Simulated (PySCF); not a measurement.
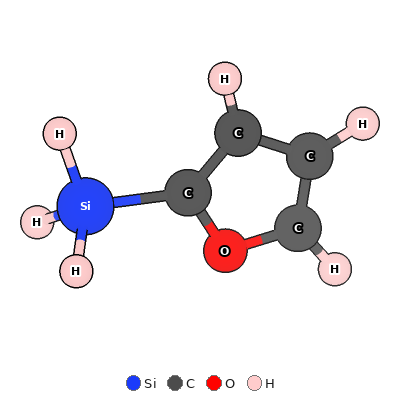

Structure of C₄H₆OSi, SMILES [SiH3]c1ccco1.

Simulated rotational absorption lines between 2 and 20 GHz at 3 K: rigid rotor with the equilibrium constants and dipole of one optimised conformer (PBE0-D3(BJ)/def2-SVP, PySCF 2.14.0), commonest isotopes; no centrifugal distortion, hyperfine structure, internal rotation or nuclear-spin weights; lines within 1 MHz of each other are summed.

What are the rotational constants, and what kind of rotor is it?

Rotational constants A, B, C = 8.425, 1.983, 1.636 GHz; Ray's κ = −0.90, an asymmetric top on the prolate side.

Which dipole components drive the lines?

|μa|, |μb|, |μc| = 0.88, 0.50, 0.01 D; a-type lines carry 79 % of the intensity in this range.

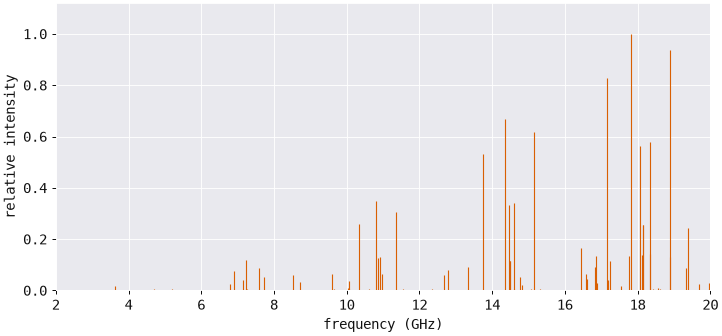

Note: coarse grid, loose stop and no frequency check, small forces are noise and the end may be a saddle.

Run time: the PBE0-D3(BJ)/def2-SVP geometry optimisation behind this (12 atoms in its input) took 33 s (wall time) on one thread of Arm Neoverse V2, with a peak memory of 0.51 GiB. The host was shared with other jobs.
